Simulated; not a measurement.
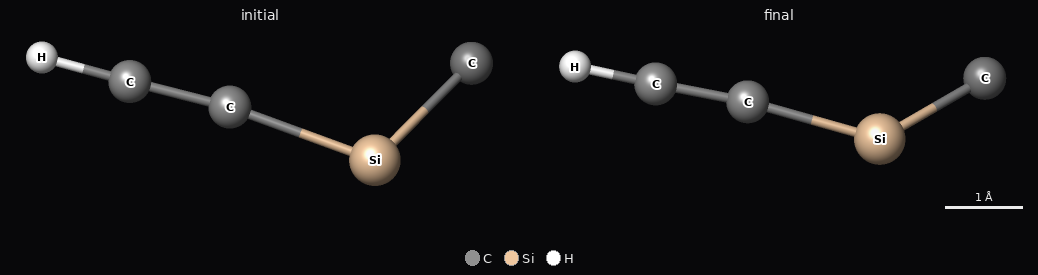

The structure of C3HSi (multiplicity 2) before (left) and after (right) a relaxation, at one scale.

A ball-and-stick model, seen at a tilt.



All numbers below come from an electronic-structure code, UKS PBE-D4/def2-SVP.

Input
```yaml
crystal:
  periodic: [false, false, false]
  atoms:
    - {symbol: C, position_ang: [-2.806113, -0.029158, 1.174983]}
    - {symbol: Si, position_ang: [-1.546366, 1.027300, 0.035898]}
    - {symbol: C, position_ang: [0.254709, 0.132362, -0.183114]}
    - {symbol: C, position_ang: [1.501930, -0.345553, -0.417237]}
    - {symbol: H, position_ang: [2.595840, -0.784952, -0.610530]}
basis:
  gaussian: {orbitals: def2-SVP}
magnetization: {spin_polarized: true, initial_magnetization: 1}
hamiltonian: {xc: pbe, dispersion: d4}
relax: {f_tol: 0.03, max_steps: 250}
```

Launched with:
```bash
dft run in.yaml --threads 2 --pin off --events-out ev --progress --plain --max-ram 4352MiB
```

**Summarise the run.**

The atom that moves furthest after the best rigid fit is Si2 (0.35 Å). Largest moves by element: Si 0.35 Å, C 0.24 Å, H 0.22 Å. Some distances before and after: C1–Si2 2.000 → 1.728 Å, Si2–C3 2.023 → 1.800 Å, C3–C4 1.356 → 1.235 Å, C4–H5 1.195 → 1.084 Å. Among the angles between lasting bonds that change: C1–Si2–C3 112.9° → 131.8°. After 7 geometry steps the energy has fallen by 1.469 eV. Largest force component: 4.9 eV/Å at the start, 0.021 eV/Å at the end.

The run behind this (5 atoms in its input) took 26 s of wall time on 2 threads of Arm Neoverse V1. The host was shared with other jobs. The program was a development build.
